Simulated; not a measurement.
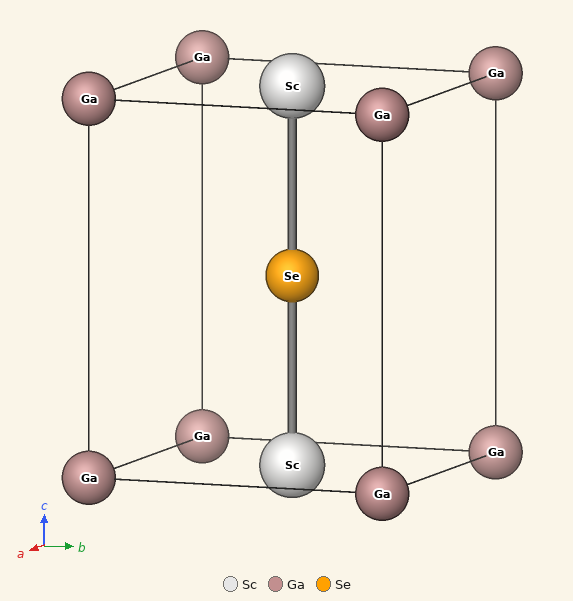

View slightly off an axis, drawn as a ball-and-stick model. One conventional unit cell is framed, with atoms on its boundary repeated. Cell: a = 4.11 Å, b = 4.11 Å, c = 5.00 Å, α = 90.00°, β = 90.00°, γ = 90.00°.

It goes back to a random cell made by a generator, so it need not be a real form of the compound. Earlier steps of the study, as a rule a relaxation of our own, may have changed the cell and positions, so they can lie some per cent off the listed ones. It went into a calculation with the program.

What is this?

Answer. Its composition is ScGaSe. The atoms follow space group P4/mmm (No. 123); the Bravais lattice is primitive tetragonal. In the cell are 1 Sc, 1 Ga, 1 Se, which makes 1 formula unit. The Sc atoms are each bonded to two Se in a linear arrangement at about 2.5 Å. The neighbours of Se are two Sc in a linear arrangement at about 2.5 Å. The bonds build ScSe chains along [001]; Ga atoms get no bond from the drawing's distance rule.

All computed values are from DFT PBE, scalar-relativistic, plane waves, PAW. Settings: plane-wave cutoff 420 eV, a 12×12×10 sampling of the Brillouin zone, Gaussian smearing of 0.1 eV, no spin polarisation.

What is the band gap, if any?

Answer. A metal: bands cross the Fermi level.

What net charge does each kind of atom have (Bader)?

Answer. Sc +1.43 e; Ga -0.44 e; Se -0.99 e.

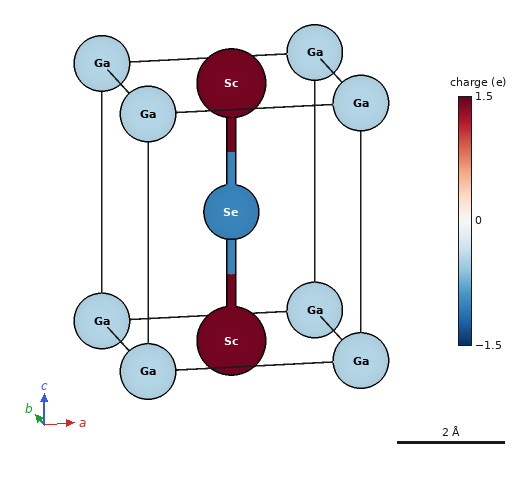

The atoms coloured by those charges. The run's cell of 3 atoms is drawn.

Is the structure relaxed at this level of theory?

Answer. Yes. All forces vanish to within 0.01 eV/Å. The pressure is 0.0 GPa, close to zero.

Run time: the PBE single point behind this (3 atoms in its input) needed 2.4 min of wall time on one thread of Intel Xeon at 2.5 GHz (Skylake/Cascade Lake), with a peak memory of 0.69 GiB. Launch command: `dft run input.yaml --threads 1 --pin off --max-ram 2560MiB --backend cpu --events-out ev --progress --plain --runs-dir out`. The host was shared, and the program was a development build.
